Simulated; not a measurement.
# WO: a scan of the volume, part 2 of 2

This session on WO sets out to follow the energy without spin against volume.

DFT PBE+U, scalar-relativistic, plane waves, PAW. Earlier steps stand in the parts before.

## 8. V/V0 = 1.1, start: no spin polarisation

Input file input.yaml:

```yaml
crystal:
  lattice:
    - [3.4300698794, 0.0, 0.0]
    - [-1.7150349397, 2.9705276523, 0.0]
    - [0.0, 0.0, 5.869506691]
  atoms:
    - { symbol: W, position: [0.0, 0.0, 0.0] }
    - { symbol: W, position: [0.0, 0.0, 0.5] }
    - { symbol: O, position: [0.3333333333, 0.6666666667, 0.25] }
    - { symbol: O, position: [0.6666666667, 0.3333333333, 0.75] }
basis:
  ecutwfc: 420
kpoints:
  mp_grid: { grid: [12, 12, 8] }
hamiltonian:
  xc: pbe
  hubbard: { sites: [{ species: W, l: d, u_eff: 6.2 }] }
scf:
  occupations: { method: gaussian, width: 0.1 }
output:
  forces: true
  stress: true
  eigenvalues: true
  write_density: true
  write_potential: true
  elf: true
  volumetric_format: npy
```

On the command line:

```
$ dft run input.yaml --threads 1 --pin off --max-ram 2560MiB --backend cpu --events-out ev --progress --plain --runs-dir out
```

What it wrote (excerpt; [...] marks lines left out):

```text
Warning: RAYON_NUM_THREADS=1 ignored (pool sized by the plan → 1); use --threads N
W: projections on atomic orbitals take those of the free atom [Kr 4d10 4f14] 5s2 5p6 5d4 6s2, of charge +0.00 (hamiltonian.pseudopotentials.projection_atoms); the dataset's partial waves leave at most 6.5e-5 of an orbital's norm unspanned inside its sphere
O: projections on atomic orbitals take those of the free atom [He] 2s2 2p4, of charge +0.00 (hamiltonian.pseudopotentials.projection_atoms); the dataset's partial waves leave at most 1.9e-8 of an orbital's norm unspanned inside its sphere
[...]
Pseudopotentials: kind: paw
Pseudopotential: W, paw, valence charge 14, recommended cutoff 420 eV (normal), W.paw
Pseudopotential: O, paw, valence charge 6, recommended cutoff 420 eV (normal), O.paw
Functional definition: PBE
[...]
Crystal: 4 atoms, lattice volume = 59.805 Å³
[...]
SCF iter  32: F=-21885.376531 eV  HF=-21885.376531 eV  |F-HF|=8.70e-9  |Δ(HF+E_count)|=   1.67e-7  Δρ=4.56e-6  dr2=7.00e-9  ethr=9.07e-11  ⟨swp⟩=7.9  Hψ=13548  notcnv=0
[...]
SCF converged after 32 iterations
Free energy (F): -21885.376531 eV
[...]
E sigma→0 (E₀):  -21885.371040 eV
Entropy (-TS):   -0.010982 eV (-2.746 meV/atom)
Fermi energy:    12.864570 eV
[...]
--- Forces (eV/Å), atoms counted from 1 ---
  atom   1  W      0.00000000     0.00000000    -0.00000000
  atom   2  W      0.00000000     0.00000000     0.00000000
  atom   3  O      0.00000000     0.00000000     0.00000000
  atom   4  O      0.00000000    -0.00000000     0.00000000
[...]
--- Stress (GPa, compression-positive) ---
      -22.744337      -0.000000       0.000000
        0.000000     -22.744337       0.000000
        0.000000       0.000000       2.722064
  P = ⅓ Tr σ = -14.2555 GPa (-142.555 kbar)
--- Band table (eV; the first three rows and the last of 95) ---
[...]
Occupation matrices written to <dir>
```

Run time: 16 s. Hardware: 1 thread of Intel Xeon 6975P-C (Granite Rapids), shared host; peak memory 0.54 GiB.

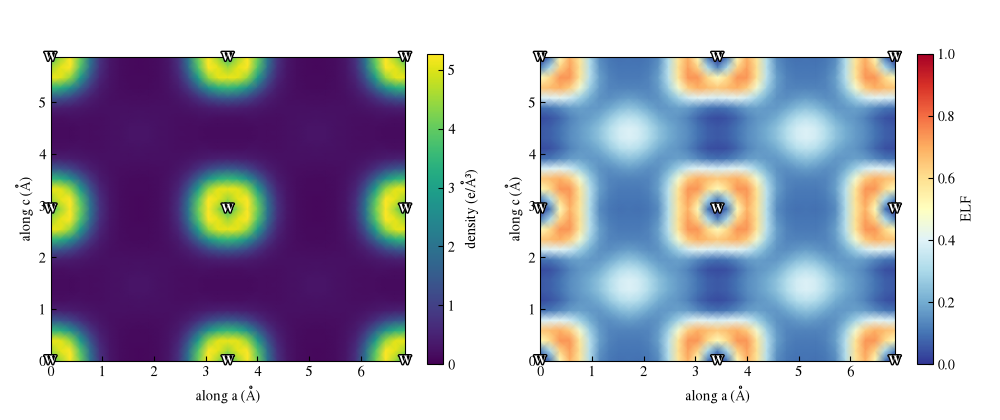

Density (left) and ELF (right) in a lattice plane of the grid's cell (edges 3.43 and 5.87 Å, at 0.000 of the third edge), which holds W. Only atoms in the plane are labelled. Both are smooth fields of the valence electrons: close to the nuclei they are not physical.

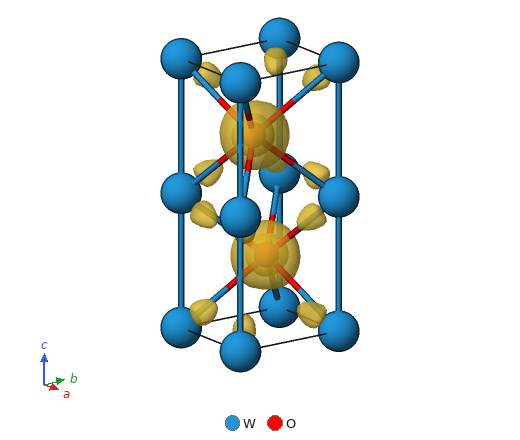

Surface of ELF = 0.78, drawn in one cell.

Outside the cores ELF peaks at 0.84 in the shell around O, 0.7 Å from O.

This run gives -5471.3428 eV/atom at zero smearing, pressure -14.26 GPa and no gap on the mesh. The log warns that the count of filled bands differs between k-points.

## 9. V/V0 = 1.18, start: no spin polarisation

Edit input.yaml of step 8 so:

```diff
@@ -2,5 +2,5 @@
   lattice:
-    - [3.4300698794, 0.0, 0.0]
-    - [-1.7150349397, 2.9705276523, 0.0]
-    - [0.0, 0.0, 5.869506691]
+    - [3.5112849515, 0.0, 0.0]
+    - [-1.7556424758, 3.0408619679, 0.0]
+    - [0.0, 0.0, 6.0084812384]
   atoms:
```

On the command line:

```
$ dft run input.yaml --threads 1 --pin off --max-ram 2560MiB --backend cpu --events-out ev --progress --plain --runs-dir out
```

What it wrote:

```text
Warning: RAYON_NUM_THREADS=1 ignored (pool sized by the plan → 1); use --threads N
W: projections on atomic orbitals take those of the free atom [Kr 4d10 4f14] 5s2 5p6 5d4 6s2, of charge +0.00 (hamiltonian.pseudopotentials.projection_atoms); the dataset's partial waves leave at most 6.5e-5 of an orbital's norm unspanned inside its sphere
O: projections on atomic orbitals take those of the free atom [He] 2s2 2p4, of charge +0.00 (hamiltonian.pseudopotentials.projection_atoms); the dataset's partial waves leave at most 1.9e-8 of an orbital's norm unspanned inside its sphere
Engine: dft, x86_64-unknown-linux-gnu
[... 4 set-up lines as earlier in the session ...]
  parameter kappa = 0.804
  parameter beta = 0.06672455060314922
  exchange = pbe_x(kappa = kappa, mu = beta*pi^2/3)
  correlation = pbe_c(beta = beta)
Crystal: 4 atoms, lattice volume = 64.155 Å³
Basis set: ecut = 420 eV, 1275 PW (Γ), exchange–correlation on 48×48×90 points (8 copies of the dense FFT grid, shifted against one another)
Bands: 24, of which v1, the nominal top of the filled ones, is band 20 counted from 1 (19 counted from 0)
[... 1 set-up line as earlier in the session ...]
Space group: P63/mmc (ITA 194), of the structure as read, at distance tolerance 4.0e-5 Å
k-points: 95 of 1152
Non-local potential: W, projectors of the file, l = 0: 3, l = 1: 2, l = 2: 2, l = 3: 1
Non-local potential: O, projectors of the file, l = 0: 2, l = 1: 2, l = 2: 1
PAW form: soft (Blöchl's): semilocal exchange-correlation on the pseudo side does not see the compensation charge
PAW one-centre angular grid: W, 590 points (default); XC on 64 Gauss nodes
PAW one-centre angular grid: O, 110 points (default); XC on 64 Gauss nodes
Initial density: superposition of atomic densities (chi_scale 0.1, normalization cell, long waves of neutral atoms under a Hubbard term (reshape's long-wave potential 0.00 eV rms, cloud 2.28 Å wide))
Initial wavefunctions: pseudopotential atomic-orbital guess
Functional: x = pbe(κ = 0.804, μ = 0.2195149727645171), c = pbe(β = 0.06672455060314922)
iter 1 solved again at ethr=1.24e-3 eV; its pass at ethr=3.10e-3 eV (dr2=4.95e-1 eV) is discarded
SCF iter   1: F=—  HF=-21880.399425 eV  |F-HF|=—  |Δ(HF+E_count)|=         —  Δρ=4.70e-2  dr2=4.97e-1  ethr=1.24e-3  ⟨swp⟩=1.0  Hψ=21894  notcnv=0
automatic band count: the SCF goes on with 28 bands, as 24 were too few: the levels above may hold too much charge
preconditioner: auto → Kerker (q_TF=auto, 2.522 Å⁻¹)  [metal: Δε(μ)=0.012 eV  Ē_g=7.959 eV  σ=0.100 eV  W_gap=0.07  n_scr=22 (ndim 8)  ℏωp=22.7 eV  f_vac=0.000  D(μ)=5.46/eV (n_scr^D=66)]
SCF iter   2: F=—  HF=-21881.780146 eV  |F-HF|=—  |Δ(HF+E_count)|=    1.38e0  Δρ=3.83e-2  dr2=3.17e-1  ethr=1.24e-3  ⟨swp⟩=2.1  Hψ=4255  notcnv=0
SCF iter   3: F=—  HF=-21883.391621 eV  |F-HF|=—  |Δ(HF+E_count)|=    1.61e0  Δρ=2.75e-2  dr2=2.67e-1  ethr=7.92e-4  ⟨swp⟩=2.1  Hψ=4118  notcnv=0  defer=181
SCF iter   4: F=—  HF=-21883.593945 eV  |F-HF|=—  |Δ(HF+E_count)|=   2.02e-1  Δρ=1.52e-2  dr2=5.74e-2  ethr=6.67e-4  ⟨swp⟩=2.7  Hψ=5261  notcnv=0  defer=203
SCF iter   5: F=—  HF=-21883.813547 eV  |F-HF|=—  |Δ(HF+E_count)|=   2.20e-1  Δρ=9.84e-3  dr2=3.31e-2  ethr=1.44e-4  ⟨swp⟩=2.0  Hψ=3891  notcnv=0  defer=206
SCF iter   6: F=—  HF=-21883.955772 eV  |F-HF|=—  |Δ(HF+E_count)|=   1.42e-1  Δρ=1.32e-2  dr2=5.32e-2  ethr=8.26e-5  ⟨swp⟩=2.0  Hψ=5369  notcnv=0  defer=189
SCF iter   7: F=—  HF=-21883.773085 eV  |F-HF|=—  |Δ(HF+E_count)|=   1.83e-1  Δρ=9.61e-3  dr2=2.48e-2  ethr=8.26e-5  ⟨swp⟩=2.0  Hψ=4449  notcnv=0  defer=193
SCF iter   8: F=—  HF=-21883.588671 eV  |F-HF|=—  |Δ(HF+E_count)|=   1.84e-1  Δρ=9.61e-3  dr2=2.98e-2  ethr=6.20e-5  ⟨swp⟩=2.0  Hψ=5718  notcnv=0  defer=200
SCF iter   9: F=—  HF=-21883.791023 eV  |F-HF|=—  |Δ(HF+E_count)|=   2.02e-1  Δρ=9.24e-3  dr2=2.73e-2  ethr=6.20e-5  ⟨swp⟩=2.0  Hψ=4951  notcnv=0  defer=193
SCF iter  10: F=—  HF=-21883.585486 eV  |F-HF|=—  |Δ(HF+E_count)|=   2.06e-1  Δρ=8.40e-3  dr2=2.53e-2  ethr=6.20e-5  ⟨swp⟩=2.0  Hψ=5558  notcnv=0  defer=205
SCF iter  11: F=—  HF=-21883.737939 eV  |F-HF|=—  |Δ(HF+E_count)|=   1.52e-1  Δρ=9.84e-3  dr2=4.55e-2  ethr=6.20e-5  ⟨swp⟩=2.5  Hψ=4493  notcnv=0  defer=200
SCF iter  12: F=—  HF=-21883.882742 eV  |F-HF|=—  |Δ(HF+E_count)|=   1.45e-1  Δρ=1.24e-2  dr2=7.64e-2  ethr=6.20e-5  ⟨swp⟩=2.3  Hψ=4900  notcnv=0  defer=170
SCF iter  13: F=—  HF=-21883.430535 eV  |F-HF|=—  |Δ(HF+E_count)|=   4.52e-1  Δρ=1.06e-2  dr2=5.79e-2  ethr=6.20e-5  ⟨swp⟩=2.8  Hψ=5539  notcnv=0  defer=181
SCF iter  14: F=—  HF=-21883.372872 eV  |F-HF|=—  |Δ(HF+E_count)|=   5.77e-2  Δρ=1.14e-2  dr2=7.06e-2  ethr=6.20e-5  ⟨swp⟩=1.3  Hψ=3430  notcnv=0  defer=189
SCF iter  15: F=—  HF=-21883.499352 eV  |F-HF|=—  |Δ(HF+E_count)|=   1.26e-1  Δρ=1.30e-2  dr2=9.11e-2  ethr=6.20e-5  ⟨swp⟩=2.0  Hψ=4115  notcnv=0  defer=188
SCF iter  16: F=—  HF=-21883.428636 eV  |F-HF|=—  |Δ(HF+E_count)|=   7.07e-2  Δρ=1.75e-2  dr2=1.76e-1  ethr=6.20e-5  ⟨swp⟩=2.0  Hψ=5017  notcnv=0  defer=186
SCF iter  17: F=—  HF=-21883.410255 eV  |F-HF|=—  |Δ(HF+E_count)|=   1.84e-2  Δρ=9.75e-3  dr2=4.46e-2  ethr=6.20e-5  ⟨swp⟩=2.0  Hψ=4759  notcnv=0  defer=186
SCF iter  18: F=—  HF=-21883.486099 eV  |F-HF|=—  |Δ(HF+E_count)|=   7.58e-2  Δρ=1.24e-2  dr2=7.66e-2  ethr=6.20e-5  ⟨swp⟩=2.4  Hψ=3733  notcnv=0  defer=186
SCF iter  19: F=—  HF=-21883.210288 eV  |F-HF|=—  |Δ(HF+E_count)|=   2.76e-1  Δρ=1.41e-2  dr2=1.11e-1  ethr=6.20e-5  ⟨swp⟩=2.0  Hψ=5750  notcnv=0  defer=189
SCF iter  20: F=—  HF=-21882.788848 eV  |F-HF|=—  |Δ(HF+E_count)|=   4.21e-1  Δρ=2.23e-2  dr2=2.21e-1  ethr=6.20e-5  ⟨swp⟩=2.1  Hψ=5452  notcnv=0  defer=211  recentre
SCF iter  21: F=—  HF=-21883.499559 eV  |F-HF|=—  |Δ(HF+E_count)|=   7.11e-1  Δρ=8.06e-3  dr2=2.16e-2  ethr=6.20e-5  ⟨swp⟩=2.3  Hψ=5962  notcnv=0  defer=236
SCF iter  22: F=—  HF=-21883.661321 eV  |F-HF|=—  |Δ(HF+E_count)|=   1.62e-1  Δρ=9.54e-3  dr2=3.46e-2  ethr=5.41e-5  ⟨swp⟩=2.0  Hψ=5148  notcnv=0  defer=192
SCF iter  23: F=—  HF=-21884.941322 eV  |F-HF|=—  |Δ(HF+E_count)|=    1.28e0  Δρ=3.86e-2  dr2=9.66e-1  ethr=5.41e-5  ⟨swp⟩=3.4  Hψ=6804  notcnv=0  defer=215  recentre
SCF iter  24: F=—  HF=-21884.185322 eV  |F-HF|=—  |Δ(HF+E_count)|=   7.56e-1  Δρ=1.86e-2  dr2=1.84e-1  ethr=5.41e-5  ⟨swp⟩=2.0  Hψ=5760  notcnv=0  defer=320
SCF iter  25: F=—  HF=-21884.149768 eV  |F-HF|=—  |Δ(HF+E_count)|=   3.56e-2  Δρ=1.69e-2  dr2=1.44e-1  ethr=5.41e-5  ⟨swp⟩=1.3  Hψ=2692  notcnv=0  defer=302
SCF iter  26: F=—  HF=-21883.875676 eV  |F-HF|=—  |Δ(HF+E_count)|=   2.74e-1  Δρ=1.22e-2  dr2=7.17e-2  ethr=5.41e-5  ⟨swp⟩=2.0  Hψ=4539  notcnv=0  defer=302
SCF iter  27: F=—  HF=-21884.006322 eV  |F-HF|=—  |Δ(HF+E_count)|=   1.31e-1  Δρ=1.38e-2  dr2=8.66e-2  ethr=5.41e-5  ⟨swp⟩=2.8  Hψ=5339  notcnv=0  defer=217
SCF iter  28: F=—  HF=-21883.648431 eV  |F-HF|=—  |Δ(HF+E_count)|=   3.58e-1  Δρ=9.22e-3  dr2=3.82e-2  ethr=5.41e-5  ⟨swp⟩=2.3  Hψ=4969  notcnv=0  defer=215
SCF iter  29: F=—  HF=-21883.285609 eV  |F-HF|=—  |Δ(HF+E_count)|=   3.63e-1  Δρ=1.16e-2  dr2=7.29e-2  ethr=5.41e-5  ⟨swp⟩=2.2  Hψ=5895  notcnv=0  defer=186
SCF iter  30: F=—  HF=-21883.503853 eV  |F-HF|=—  |Δ(HF+E_count)|=   2.18e-1  Δρ=1.16e-2  dr2=7.09e-2  ethr=5.41e-5  ⟨swp⟩=2.0  Hψ=5479  notcnv=0  defer=188
SCF iter  31: F=—  HF=-21883.208346 eV  |F-HF|=—  |Δ(HF+E_count)|=   2.96e-1  Δρ=1.19e-2  dr2=7.60e-2  ethr=2.50e-6  ⟨swp⟩=5.8  Hψ=17627  notcnv=0
Mixer restart at iter 31: flushing history
iteration 31: the SCF's residuals had fallen too slowly under its mixing. It goes on by minimising its free energy, and can end on another state than longer mixing would; under `scf.algorithm: density_mixing` no SCF does so, but by `scf.convergence.dm_fallback`
SCF iter  32: F=—  HF=-21885.008144 eV  |F-HF|=—  |Δ(HF+E_count)|=    1.80e0  Δρ=1.70e-2  dr2=1.53e-1  ethr=2.50e-6  ⟨swp⟩=5.4  Hψ=23232  notcnv=0
SCF iter  33: F=—  HF=-21884.951049 eV  |F-HF|=—  |Δ(HF+E_count)|=   5.71e-2  Δρ=2.36e-3  dr2=4.48e-3  ethr=2.50e-6  ⟨swp⟩=5.8  Hψ=17084  notcnv=0
SCF iter  34: F=—  HF=-21884.952519 eV  |F-HF|=—  |Δ(HF+E_count)|=   1.47e-3  Δρ=1.54e-4  dr2=1.25e-5  ethr=2.50e-6  ⟨swp⟩=4.2  Hψ=14256  notcnv=0
SCF iter  35: F=—  HF=-21884.952533 eV  |F-HF|=—  |Δ(HF+E_count)|=   1.47e-5  Δρ=5.55e-5  dr2=1.80e-6  ethr=3.13e-8  ⟨swp⟩=3.0  Hψ=9938  notcnv=0
SCF iter  36: F=—  HF=-21884.952533 eV  |F-HF|=—  |Δ(HF+E_count)|=   6.95e-7  Δρ=2.61e-5  dr2=3.66e-7  ethr=4.50e-9  ⟨swp⟩=2.0  Hψ=8114  notcnv=0
SCF iter  37: F=-21884.952533 eV  HF=-21884.952533 eV  |F-HF|=4.38e-9  |Δ(HF+E_count)|=   7.01e-8  Δρ=3.60e-6  dr2=9.03e-9  ethr=2.50e-10  ⟨swp⟩=6.9  Hψ=14533  notcnv=0
SCF iter  38: F=-21884.952533 eV  HF=-21884.952533 eV  |F-HF|=4.38e-9  |Δ(HF+E_count)|=    0.00e0  Δρ=3.60e-6  dr2=9.03e-9  ethr=2.26e-11  ⟨swp⟩=5.9  Hψ=14646  notcnv=0
SCF 1 converged in 38 iterations: F = -21884.952533 eV  dr2 = 9.03e-9
SCF converged after 38 iterations
Free energy (F): -21884.952533 eV
Harris-Foulkes:  -21884.952533 eV  (|F-HF|=4.38e-9)
Internal energy: -21884.943151 eV  (E = F + TS)
E sigma→0 (E₀):  -21884.947842 eV
Entropy (-TS):   -0.009382 eV (-2.345 meV/atom)
Fermi energy:    11.480473 eV
--- Per-component energies (eV) ---
  E_band       = -413.341452
  E_kinetic    = 1236.024474
  E_local      = -2412.860050  (includes V_loc(G=0)·N_el)
  E_nonlocal   = 105.711923
  E_hartree    = 825.162547
  E_xc         = -669.521195
  E_vxc        = -649.758532  (∫ρ·V_xc dr)
  E_hubbard    = 4.328159  (on-site DFT+U / exact-exchange correction)
  E_vhub       = -19.637033  (the Hubbard potential's part of the band-sum identity)
  E_paw        = -17442.269373  (= ΣΔE_a)
  E_vpaw       = -323.156159  (= ΣTr[D̂ρ^β])
  E_aug_tail   = 0.004552  (compensation charges beyond the density's cutoff)
  E_ewald      = -3531.524187
  E_smearing   = -0.009382  (= −TS)
  E_closure    = -0.000000  (closes the sum)
  Σ components = -21884.952533   (vs F -21884.952533, Δ=0.00e0)
--- Forces (eV/Å), atoms counted from 1 ---
  atom   1  W     -0.00000000     0.00000000     0.00000000
  atom   2  W      0.00000000    -0.00000000     0.00000000
  atom   3  O     -0.00000000    -0.00000000     0.00000000
  atom   4  O     -0.00000000     0.00000000     0.00000000
  max |Σ_I F_I| component: 1.85e-17 eV/Å
--- Stress (GPa, compression-positive) ---
      -23.896066       0.000000       0.000000
       -0.000000     -23.896066       0.000000
        0.000000       0.000000      -3.579541
  P = ⅓ Tr σ = -17.1239 GPa (-171.239 kbar)
--- Band table (eV; the first three rows and the last of 95) ---
  k-point 0: bands = ["-61.8582", "-61.8195", "-26.7988", "-26.4277", "-25.7793", "-25.7793", "-25.7433", "-25.7433", "-6.4718", "-5.9655", "5.9539", "8.0493", "8.0493", "8.7853", "9.0018", "9.0018", "9.1320", "9.1320", "9.9204", "10.3568", "10.3568", "11.9312", "15.4847", "15.5161", "15.8090", "15.8090", "16.7761", "16.7761"]
  k-point 1: bands = ["-61.8578", "-61.8226", "-26.7835", "-26.4410", "-25.7779", "-25.7779", "-25.7446", "-25.7446", "-6.4531", "-5.9853", "6.0173", "8.0790", "8.0790", "8.4729", "8.9559", "8.9559", "9.1770", "9.1770", "10.2492", "10.3127", "10.3127", "12.0859", "15.0436", "15.5752", "15.8252", "15.8252", "16.7279", "16.7279"]
  k-point 2: bands = ["-61.8566", "-61.8304", "-26.7408", "-26.4794", "-25.7741", "-25.7741", "-25.7486", "-25.7486", "-6.3995", "-6.0415", "6.2012", "7.9227", "8.1653", "8.1653", "8.8311", "8.8311", "9.3068", "9.3068", "10.1829", "10.1829", "10.8749", "12.5142", "14.3269", "15.1651", "15.8865", "15.8865", "16.5938", "16.5938"]
  k-point 94: bands = ["-61.8448", "-61.8448", "-26.5904", "-26.5904", "-25.8368", "-25.8368", "-25.8258", "-25.8258", "-5.8190", "-5.8190", "6.0079", "6.0079", "7.2121", "7.2121", "7.9583", "7.9583", "9.5899", "9.5899", "11.5132", "11.5132", "14.6390", "14.6390", "15.6662", "15.6662", "17.1337", "17.1337", "17.3200", "17.3200"]
Occupation matrices written to <dir>
```

It took 56 s on 1 thread of Intel Xeon 6975P-C (Granite Rapids), shared host; peak memory 0.71 GiB.

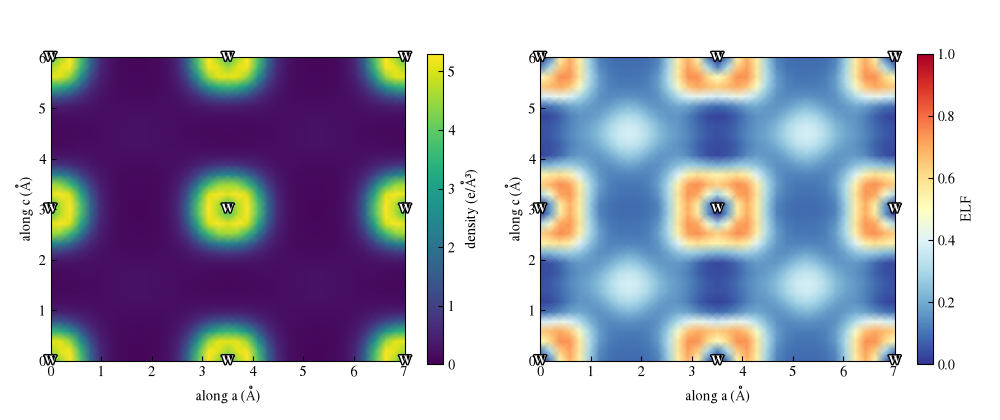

Density (left) and ELF (right) in a lattice plane of the grid's cell (edges 3.51 and 6.01 Å, at 0.000 of the third edge), which holds W. Only atoms in the plane are labelled. Both are smooth fields of the valence electrons: close to the nuclei they are not physical.

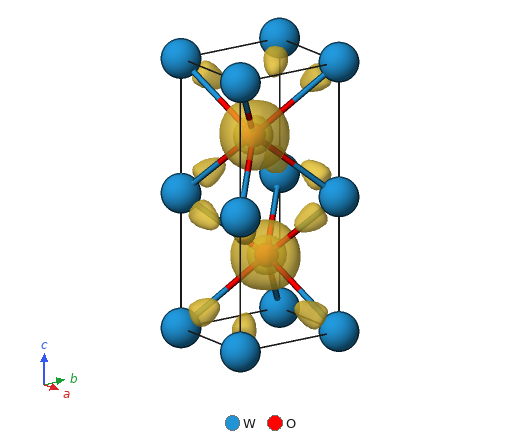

Surface of ELF = 0.77, drawn in one cell.

Maxima of ELF outside the ion cores: 0.83 in the shell around O, 0.6 Å from O.

Read-out: -5471.2370 eV/atom at zero smearing, pressure -17.12 GPa and no gap on the mesh. The log warns that the count of filled bands differs between k-points.

## 10. The sweep of the volume side by side

The cell is scaled evenly at fixed fractional positions; V0 is the volume of the base cell. Start: no spin polarisation.

| V/V0 | energy above the lowest (meV/atom) | pressure (GPa) |
| --- | --- | --- |
| 0.80 | 21.2 | 13.6 |
| 0.86 | 0.00 | -4.1 |
| 0.92 | 52.7 | -15.6 |
| 0.96 | 114 | -19.2 |
| 1.00 | 180 | -17.6 |
| 1.04 | 236 | -15.8 |
| 1.10 | 312 | -14.3 |
| 1.18 | 418 | -17.1 |

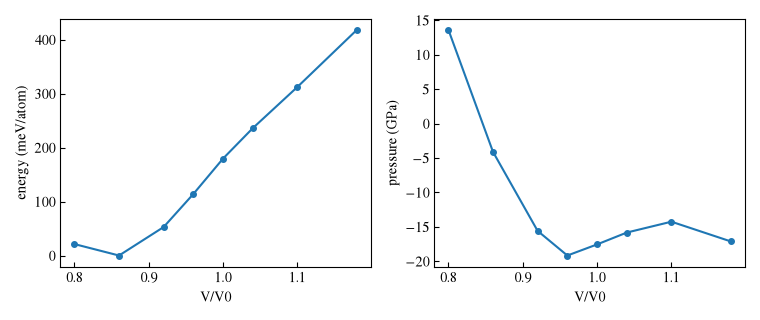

Energy above the lowest point and pressure against volume.

## 11. Summary of results

This closing draws on all 2 parts.

```
                                  quantity        value
lowest point, start “no spin polarisation”  V/V0 = 0.86
```

What this shows: For the start “no spin polarisation” the lowest point lies at V/V0 = 0.86. The pressure passes through zero near V/V0 = 0.846, about 11.50 Å³/atom. The base cell is magnetic, so this curve without spin is not the ground state's. The runs treat W without spin-orbit coupling. Spin polarisation is off in the runs that give these values; a magnetic solution could lie lower.
